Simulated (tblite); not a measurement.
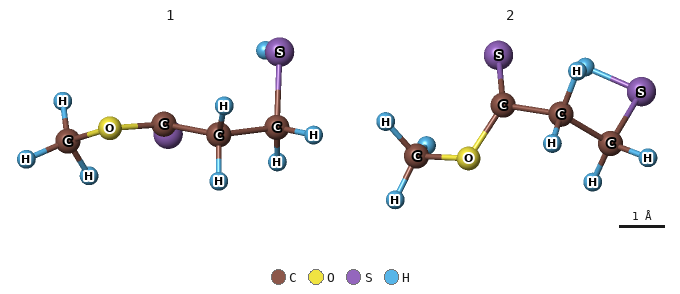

Two geometries of C$_{4}$H$_{8}$OS$_{2}$ (charge −1, multiplicity 2), drawn at one scale. One is the start of a relaxation, the other its converged end. Style: ball-and-stick. Shown from a free direction.

All numbers below come from tblite 0.8.0, GFN2-xTB geometry optimisation, gas phase. 

**Which of the two is the end point?**

Structure 2 is the relaxed one. The largest move after the best rigid fit is that of an S atom, 1.86 Å. By element the largest moves are S 1.86 Å, H 1.24 Å, O 0.92 Å, C 0.47 Å. Some distances before and after: H–S 2.887 → 1.976 Å, H–S 2.102 → 2.630 Å, C–S 2.601 → 2.953 Å, C–O 1.349 → 1.422 Å. Among the angles between lasting bonds that change: C–S–H 111.3° → 90.9°, O–C–C 119.7° → 110.8°, C–O–C 107.2° → 114.8°. Groups turn about C–C by about 95°, C–S by about 65°, C–O by about 20°. Over 222 geometry steps the energy falls by 29.0 kcal/mol. The run took 1.5 s on 1 thread of Arm Neoverse V1, with other jobs on the host.
